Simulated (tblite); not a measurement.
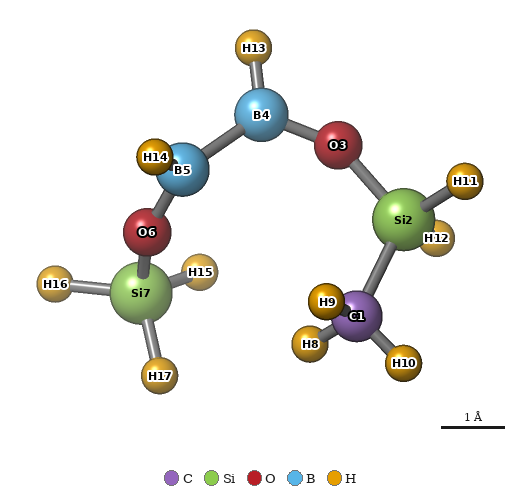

Figure 1. The input geometry (ball-and-stick view, seen at a tilt; atoms are numbered from 1 in the order of the input). Bond lengths as drawn: B–B 1.69 Å, B–H 1.19 Å, B–O 1.33 Å, C–H 1.09 Å, C–Si 1.90 Å, H–Si 1.46 to 1.47 Å and O–Si 1.61 to 1.62 Å.

# Frequency calculation, with input and output: CH10B2O2Si2

The run: frequency calculation of CH10B2O2Si2. Method and program: GFN2-xTB harmonic vibrations, gas phase (tblite 0.8.0).

It belongs to a series of runs on one base structure; here: BH inserted into a O-B bond.

Input
```
{"job": {"kind": "ir", "xc": "GFN2-xTB", "basis": "xTB"}, "charge": 0, "multiplicity": 1}
C     -1.298785     1.643999     0.217093
Si    -2.163950     0.007293    -0.211498
O     -1.303766    -1.319055     0.125293
B     -0.200032    -1.896094     0.589375
B      1.066037    -0.983138     1.235781
O      1.903201    -0.315061     0.449001
Si     2.389001     0.168461    -1.006899
H     -0.380266     1.766462    -0.352475
H     -1.030950     1.684667     1.270984
H     -1.931839     2.501236     0.006956
H     -3.379590    -0.165837     0.588901
H     -2.392274    -0.096102    -1.656233
H     -0.177946    -3.080920     0.487896
H      1.273463    -0.859881     2.400856
H      1.602201    -0.399542    -2.107828
H      3.781832    -0.268985    -1.077295
H      2.236667     1.624526    -0.969817
```

The first line tells a small driver script what to run in tblite; the rest is the geometry in Å.

Hardware: 1 CPU thread, shared host.

Launched with:
```bash
OMP_NUM_THREADS=1 python <driver script> task.json out
```

The program's output
```
mode    cm-1     km/mol
  1      15.6      0.07
  2      35.1      0.12
  3      63.4      0.10
  4      80.4      0.70
  5     100.9      0.13
  6     113.2      0.45
  7     158.3      3.85
  8     182.7      1.33
  9     217.8      2.21
 10     276.4      5.22
 11     329.8      6.74
 12     479.4     53.21
 13     581.8     39.97
 14     617.1     20.18
 15     636.1     90.94
 16     645.7     32.37
 17     682.0      5.69
 18     704.5     64.15
 19     740.6     60.66
 20     748.9    169.81
 21     758.6    260.16
 22     768.7      9.85
 23     784.8     48.84
 24     796.5     63.99
 25     800.2    182.69
 26     820.8     26.35
 27     829.2    470.76
 28     858.5    366.75
 29    1093.6     92.19
 30    1107.0     41.82
 31    1331.8    430.69
 32    1377.1     11.31
 33    1384.7    343.17
 34    1483.3      1.10
 35    1487.4      0.46
 36    2212.1    259.10
 37    2222.8    500.19
 38    2238.5    199.55
 39    2250.6    264.13
 40    2278.7    193.81
 41    2448.6    218.67
 42    2455.7    263.49
 43    3020.1     31.42
 44    3025.3     21.79
 45    3045.1     26.67
```

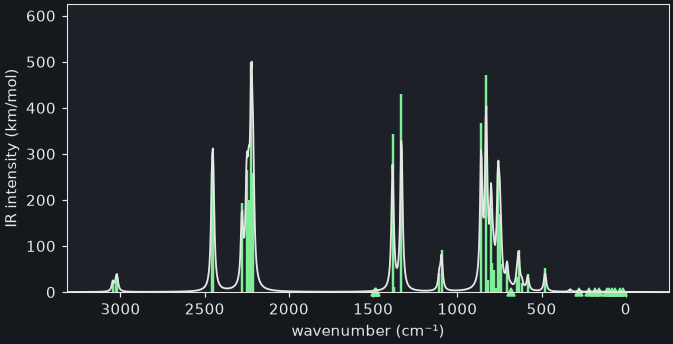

Figure 2. Harmonic infrared spectrum, unscaled: sticks (degenerate modes added up, dark ones marked on the axis) with a Lorentzian envelope of 16 cm⁻¹ full width, scaled to the tallest stick. 45 modes from 16 to 3045 cm⁻¹, none imaginary. The strongest line is at 2223 cm⁻¹ (500 km/mol).

Summary

```csv
quantity,value
outcome,converged
total energy,−584.5035 eV
zero-point energy,69.0330 kcal/mol
wall time,0.63 s
peak memory,0.18 GiB
```

Hardware: one thread of Arm Neoverse V1. The machine was shared with other jobs.
